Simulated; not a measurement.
**Al$_{2}$O$_{5}$: single-point calculation**

Al$_{2}$O$_{5}$ (7 atoms in the cell), computed with DFT, PBE, plane waves, PAW, no spin polarisation.

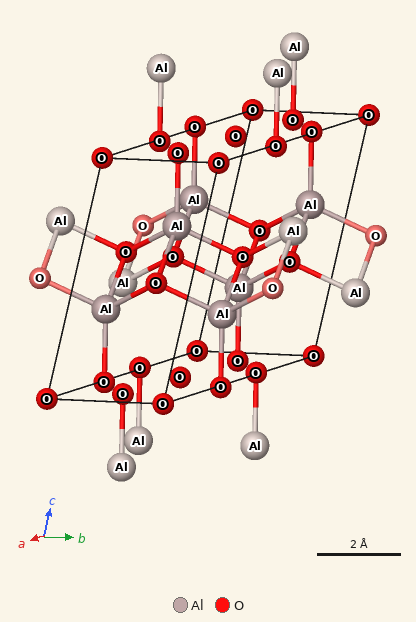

The input geometry (ball-and-stick view of the cell 2 times as large as that of the calculation, set on its symmetry axes, seen slightly off an axis; neighbours outside the cell are drawn fainter). An atom can appear more than once, as a periodic image.

Summary

| quantity | value |
| --- | --- |
| outcome | converged |
| space group (tolerance 0.01 Å) | C2/m (12) |
| electrons treated | 36 |
| free energy | −3909.4602 eV |
| Fermi energy | 2.438 eV |
| gap on the k-point mesh | 0.62 eV |
| pressure | 0.00 GPa |
| largest force (length of the vector) | 0.004 eV/Å |
| hardware | 4 threads of Intel Xeon @ 2.50GHz (Skylake/Cascade Lake), 189 GiB of memory available, shared host |
| wall time | 14 s (CPU time 49 s) |
| peak memory | 0.58 GiB |

Remarks

Settings chosen away from the usual ones: scf.convergence.dr2_threshold set to 1e-11.

The input
```yaml
crystal:
  lattice:
    - [5.1963234707, -1.5098492493, -0.9341463642]
    - [5.1963234707, 1.5098492493, -0.9341463642]
    - [-5.5962955696, 0.0, 6.5685630711]
  atoms:
    - { symbol: Al, position: [0.4079670584, 0.4079670584, 0.6825317694] }
    - { symbol: Al, position: [0.5920329416, 0.5920329416, 0.3174682306] }
    - { symbol: O, position: [0.6232538576, 0.6232538576, 1.0076851245] }
    - { symbol: O, position: [0.3767461424, 0.3767461424, -0.0076851245] }
    - { symbol: O, position: [0.0, 0.0, 0.0] }
    - { symbol: O, position: [0.1286951887, 0.1286951887, 0.4557717666] }
    - { symbol: O, position: [0.8713048113, 0.8713048113, 0.5442282334] }
basis:
  ecutwfc: 420
kpoints:
  mp_grid: { grid: [10, 10, 6] }
hamiltonian:
  xc: pbe
scf:
  occupations: { method: gaussian, width: 0.02 }
  convergence: { dr2_threshold: 1.0e-11 }
output:
  forces: true
  eigenvalues: true
  stress: true
```

Launched with:
```bash
dft run input.yaml --threads 4 --pin off --max-ram 12288MiB --backend cpu --events-out ev --progress --plain --runs-dir out
```

What the program printed
```
basis.fft_grid_basis auto: the FFT boxes are laid along the combinations [[1, -1, 0], [0, 1, 0], [1, 0, 1]] of the cell's own vectors, 3.020, 5.491 and 5.847 Å long. The dense box has 24×40×40 points. Along the cell's own vectors, as sized, it would have 40×40×60, 2.50 times as many. Of the 4 symmetry operations that the crystal satisfies within crystal.symmetry.tolerance (time reversal apart; of a slab, those that keep its plane) the dense box along the cell's own vectors carries 4, and the one as laid loses 2 of those. basis.fft_grid_basis: typed keeps the cell's own vectors: state it where this run's energies or levels are differenced outside the engine with another run's, or held beside a run that keeps those vectors.
Engine: dft, x86_64-unknown-linux-gnu
Pseudopotentials: kind: paw
Pseudopotential: Al, paw, valence charge 3, recommended cutoff 420 eV (normal), Al.paw
Pseudopotential: O, paw, valence charge 6, recommended cutoff 420 eV (normal), O.paw
Functional definition: PBE
  parameter kappa = 0.804
  parameter beta = 0.06672455060314922
  exchange = pbe_x(kappa = kappa, mu = beta*pi^2/3)
  correlation = pbe_c(beta = beta)
Crystal: 7 atoms, lattice volume = 87.283 Å³
Basis set: ecut = 420 eV, 1689 PW (Γ), FFT grids on a1−a2, a2, a1+a3, exchange–correlation on 48×80×80 points (8 copies of the dense FFT grid, shifted against one another)
Bands: 25, of which v1, the nominal top of the filled ones, is band 18 counted from 1 (17 counted from 0)
Symmetry: 4 space group operations
Space group: C2/m (ITA 12), of the structure as read, at distance tolerance 4.4e-5 Å
k-points: 172 of 600
Non-local potential: Al, projectors of the file, l = 0: 2, l = 1: 2, l = 2: 1
Non-local potential: O, projectors of the file, l = 0: 2, l = 1: 2, l = 2: 1
PAW form: soft (Blöchl's): semilocal exchange-correlation on the pseudo side does not see the compensation charge
PAW one-centre angular grid: Al, 110 points (default); XC on 64 Gauss nodes
PAW one-centre angular grid: O, 110 points (default); XC on 64 Gauss nodes
Initial density: superposition of atomic densities (neutral atoms: chi_scale 0, normalization atom), corrected by the library's trained network
Initial wavefunctions: pseudopotential atomic-orbital guess
Functional: x = pbe(κ = 0.804, μ = 0.2195149727645171), c = pbe(β = 0.06672455060314922)
SCF iter   1: F=—  HF=-3909.466407 eV  |F-HF|=—  |Δ(HF+E_count)|=         —  Δρ=7.41e-3  dr2=4.59e-2  ethr=1.77e-3  ⟨swp⟩=6.6  Hψ=22208  notcnv=0  defer=1
preconditioner: auto → Resta (q_TF=auto, 2.354 Å⁻¹)  ε∞=4.1  [insulator: Δε(μ)=0.654 eV  Ē_g=13.579 eV  σ=0.020 eV  W_gap=1.00  n_scr=20 (ndim 8)  ℏωp=23.8 eV  f_vac=0.117  D(μ)=0.00/eV (n_scr^D=0)  ε∞_Penn≈4.1]
SCF iter   2: F=—  HF=-3909.466611 eV  |F-HF|=—  |Δ(HF+E_count)|=   2.05e-4  Δρ=7.80e-3  dr2=4.76e-2  ethr=1.27e-4  ⟨swp⟩=2.5  Hψ=8879  notcnv=0  defer=214
SCF iter   3: F=—  HF=-3909.460780 eV  |F-HF|=—  |Δ(HF+E_count)|=   5.83e-3  Δρ=2.47e-3  dr2=5.73e-3  ethr=1.27e-4  ⟨swp⟩=2.1  Hψ=5427  notcnv=0  defer=214
SCF iter   4: F=—  HF=-3909.460167 eV  |F-HF|=—  |Δ(HF+E_count)|=   6.13e-4  Δρ=5.97e-4  dr2=3.94e-4  ethr=1.59e-5  ⟨swp⟩=2.4  Hψ=5991  notcnv=0  defer=42
automatic band count: iteration 4 solves 24 bands in place of 25: the levels show a gap, and the empty bands left out lie too high to hold charge; the band table lists the bands solved (type scf.n_extra_bands for more)
SCF iter   5: F=—  HF=-3909.460137 eV  |F-HF|=—  |Δ(HF+E_count)|=   2.95e-5  Δρ=2.01e-4  dr2=4.36e-5  ethr=1.09e-6  ⟨swp⟩=2.6  Hψ=6660  notcnv=0  defer=42
SCF iter   6: F=—  HF=-3909.460233 eV  |F-HF|=—  |Δ(HF+E_count)|=   9.54e-5  Δρ=5.65e-5  dr2=2.52e-6  ethr=1.21e-7  ⟨swp⟩=2.4  Hψ=6623  notcnv=0  defer=42
SCF iter   7: F=—  HF=-3909.460235 eV  |F-HF|=—  |Δ(HF+E_count)|=   1.92e-6  Δρ=2.16e-5  dr2=3.52e-7  ethr=7.00e-9  ⟨swp⟩=2.1  Hψ=6334  notcnv=0  defer=42
SCF iter   8: F=—  HF=-3909.460235 eV  |F-HF|=—  |Δ(HF+E_count)|=   5.07e-7  Δρ=5.52e-6  dr2=3.38e-8  ethr=9.78e-10  ⟨swp⟩=2.0  Hψ=6271  notcnv=0  defer=42
SCF iter   9: F=—  HF=-3909.460235 eV  |F-HF|=—  |Δ(HF+E_count)|=   5.35e-8  Δρ=1.45e-6  dr2=2.62e-9  ethr=9.38e-11  ⟨swp⟩=2.0  Hψ=6289  notcnv=0  defer=42
SCF iter  10: F=—  HF=-3909.460235 eV  |F-HF|=—  |Δ(HF+E_count)|=   4.71e-9  Δρ=3.05e-7  dr2=1.62e-10  ethr=7.27e-12  ⟨swp⟩=2.0  Hψ=6442  notcnv=0  defer=42
SCF iter  11: F=—  HF=-3909.460235 eV  |F-HF|=—  |Δ(HF+E_count)|=  1.84e-10  Δρ=2.21e-7  dr2=4.94e-11  ethr=1.00e-12  ⟨swp⟩=2.1  Hψ=6199  notcnv=0  defer=42
SCF iter  12: F=—  HF=-3909.460235 eV  |F-HF|=—  |Δ(HF+E_count)|=  2.46e-11  Δρ=4.36e-7  dr2=1.62e-10  ethr=1.00e-12  ⟨swp⟩=1.0  Hψ=4086  notcnv=0  defer=42  recentre
SCF iter  13: F=-3909.460235 eV  HF=-3909.460235 eV  |F-HF|=1.36e-12  |Δ(HF+E_count)|=  2.27e-11  Δρ=3.40e-8  dr2=1.21e-12  ethr=1.00e-12  ⟨swp⟩=5.6  Hψ=18768  notcnv=0
SCF 1 converged in 13 iterations: F = -3909.460235 eV  dr2 = 1.21e-12
  greatest PAW one-centre occupation: 0.906 electrons in one spin orbital (limit 2), on the O atom at site 4 (counted from 0), in its partial waves of l = 0
```

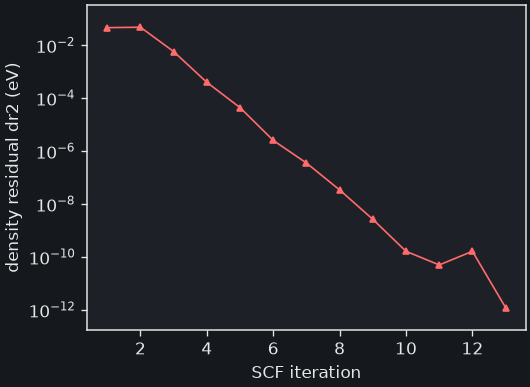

Convergence of the self-consistent field: density residual dr2 against the SCF iteration. The residual comes down, with one marked jump up, by a factor of about 3, at step 12.

```
SCF converged after 13 iterations
Free energy (F): -3909.460235 eV
Harris-Foulkes:  -3909.460235 eV  (|F-HF|=1.36e-12)
Internal energy: -3909.460235 eV  (E = F + TS)
E sigma→0 (E₀):  -3909.460235 eV
Fermi energy:    2.438091 eV
--- Per-component energies (eV) ---
  E_band       = -154.120887
  E_kinetic    = 917.276892
  E_local      = -2330.313385  (includes V_loc(G=0)·N_el)
  E_nonlocal   = 259.936588
  E_hartree    = 853.564104
  E_xc         = -447.030197
  E_vxc        = -526.534808  (∫ρ·V_xc dr)
  E_paw        = -1721.577542  (= ΣΔE_a)
  E_vpaw       = -181.625969  (= ΣTr[D̂ρ^β])
  E_aug_tail   = 0.011596  (compensation charges beyond the density's cutoff)
  E_ewald      = -1441.328291
  E_smearing   = -0.000000  (= −TS)
  E_closure    = -0.000000  (closes the sum)
  Σ components = -3909.460235   (vs F -3909.460235, Δ=0.00e0)
--- Forces (eV/Å), atoms counted from 1 ---
  atom   1  Al     0.00257991     0.00000000     0.00295100
  atom   2  Al    -0.00257991     0.00000000    -0.00295100
  atom   3  O     -0.00093646     0.00000000    -0.00214737
  atom   4  O      0.00093646     0.00000000     0.00214737
  atom   5  O      0.00000000     0.00000000     0.00000000
  atom   6  O     -0.00065210     0.00000000    -0.00034750
  atom   7  O      0.00065210     0.00000000     0.00034750
  max |Σ_I F_I| component: 0.00e0 eV/Å
--- Stress (GPa, compression-positive) ---
       -0.013404       0.000000      -0.015261
        0.000000       0.003181       0.000000
       -0.015347       0.000000      -0.001935
  P = ⅓ Tr σ = -0.0041 GPa (-0.041 kbar)
--- Band table (eV; the first three rows and the last of 172) ---
  k-point 0: bands = ["-17.2335", "-15.8187", "-14.5082", "-14.0409", "-12.0931", "-3.2728", "-1.8931", "-1.7126", "-0.9897", "-0.6229", "-0.1892", "0.2248", "0.4260", "0.4466", "1.2922", "1.3178", "1.5351", "2.1227", "3.4409", "4.4425", "7.1777", "10.6172", "11.7835", "12.1280"]
  k-point 1: bands = ["-17.2166", "-15.8532", "-14.4738", "-14.0661", "-12.0929", "-3.1087", "-1.9018", "-1.6986", "-0.9760", "-0.6514", "-0.1989", "0.0740", "0.3788", "0.4384", "1.1325", "1.4099", "1.5416", "2.0913", "3.4442", "4.4417", "7.5011", "10.6418", "11.4814", "12.0681"]
  k-point 2: bands = ["-17.1806", "-15.9224", "-14.3907", "-14.1325", "-12.0924", "-2.6568", "-1.9185", "-1.6695", "-1.0559", "-0.9492", "-0.2308", "0.1051", "0.2906", "0.4216", "0.8116", "1.5328", "1.5544", "2.0112", "3.4536", "4.4394", "8.2587", "10.6739", "10.7697", "11.9797"]
  k-point 171: bands = ["-17.1869", "-15.8013", "-14.6364", "-14.0991", "-11.9703", "-3.1610", "-1.9230", "-1.5672", "-1.0055", "-0.5866", "-0.5043", "0.1259", "0.4724", "1.0452", "1.0763", "1.4205", "1.6577", "1.9713", "2.7495", "4.3227", "8.2646", "9.8139", "11.5755", "11.7001"]
```
